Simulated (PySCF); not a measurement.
C₆H₁₁B₂F (SMILES CC=C=CBCCBF)

| atom | x (Å) | y (Å) | z (Å) |
| --- | --- | --- | --- |
| C | -3.8565 | 0.1296 | 0.2275 |
| C | -2.6623 | 1.0376 | 0.1808 |
| C | -1.4373 | 0.6368 | 0.0550 |
| C | -0.2103 | 0.2175 | -0.1207 |
| B | 0.4592 | 0.0788 | -1.4976 |
| C | 1.9575 | -0.3980 | -1.6181 |
| C | 2.5911 | -0.9868 | -0.3426 |
| B | 2.5981 | -0.0102 | 0.8981 |
| F | 2.7383 | 1.2887 | 0.7022 |
| H | -4.5017 | 0.3202 | -0.6299 |
| H | -3.5502 | -0.9130 | 0.2112 |
| H | -4.4329 | 0.3174 | 1.1328 |
| H | -2.8721 | 2.0972 | 0.2583 |
| H | 0.3718 | -0.0070 | 0.7746 |
| H | -0.1363 | 0.3622 | -2.4666 |
| H | 2.0766 | -1.1101 | -2.4402 |
| H | 2.5381 | 0.4816 | -1.9184 |
| H | 3.6353 | -1.2417 | -0.5612 |
| H | 2.1033 | -1.9335 | -0.1017 |
| H | 2.5851 | -0.3566 | 2.0243 |

Geometry: GFN2-xTB.

Theory: PBE0/pcSseg-1, SCF density, gas phase, non-relativistic (PySCF).

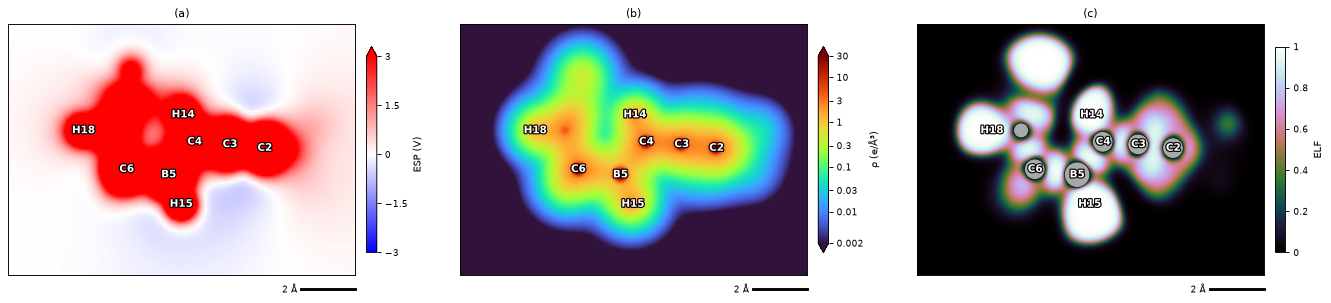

Figure 1. (a) molecular electrostatic potential; (b) electron density; (c) electron localisation function on the plane of atoms C6, B5 and H15. Grey discs cover the atomic cores in the ELF map.

Question: Read the bonding off the picture.

Answer: The section cuts through C, B and H sites.
C–C (1.29 Å): ρ is about 2.4 e/Å³ halfway; the ELF peaks at about 0.90 between the atoms; a short, multiple covalent bond.
C–B (1.54 Å): the density is about 1.5 e/Å³ at the midpoint; the ELF peaks at about 0.95 between the atoms (a covalent bond).
C–H (1.09 Å): ρ at the midpoint is about 1.9 e/Å³; the ELF climbs to about 1 towards the hydrogen, as it does in any bond to H; a covalent bond by its length.
C–B (1.58 Å): ρ at the midpoint is about 1.4 e/Å³; the ELF peaks at about 1 between the atoms (a covalent bond).
B–H (1.17 Å): ρ is about 1.3 e/Å³ halfway; the ELF climbs to about 1 towards the hydrogen: a covalent bond by its length.
In this plane, outside the dense part of the molecule, the potential is most negative (−0.6 V) near C3.

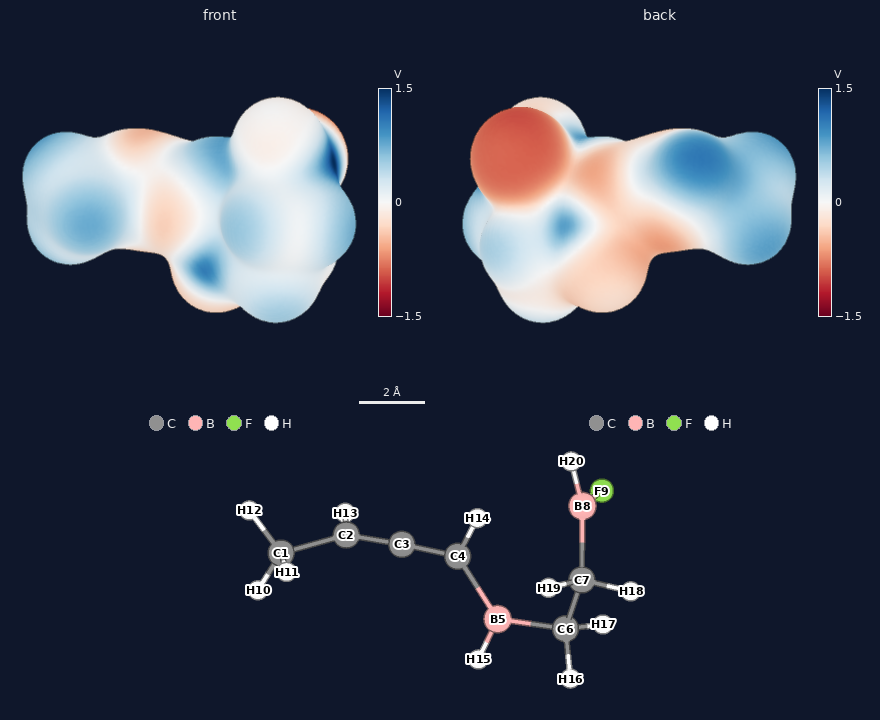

Figure 2. The molecular electrostatic potential painted on the density surface at 0.002 e/bohr³, seen from the front and from behind; the colour scale runs from red (negative) to blue (positive). The bare structure is drawn below in the same view.

Question: Which sites attract a positive test charge, and which a negative one?

Answer: A positive charge is drawn to the negative regions and a negative charge to the positive ones. The most negative region (about −0.9 V) lies over F9, the most positive (about +1.3 V) over B8.

Question: What dipole moment does the calculation give?

Answer: Its dipole moment is 1.65 D.

Timing: the PBE0/pcSseg-1 NMR shielding run behind this (20 atoms in its input) needed 87 s (wall time) on one thread of Arm Neoverse N1, with a peak memory of 0.93 GiB. The host was shared with other jobs.
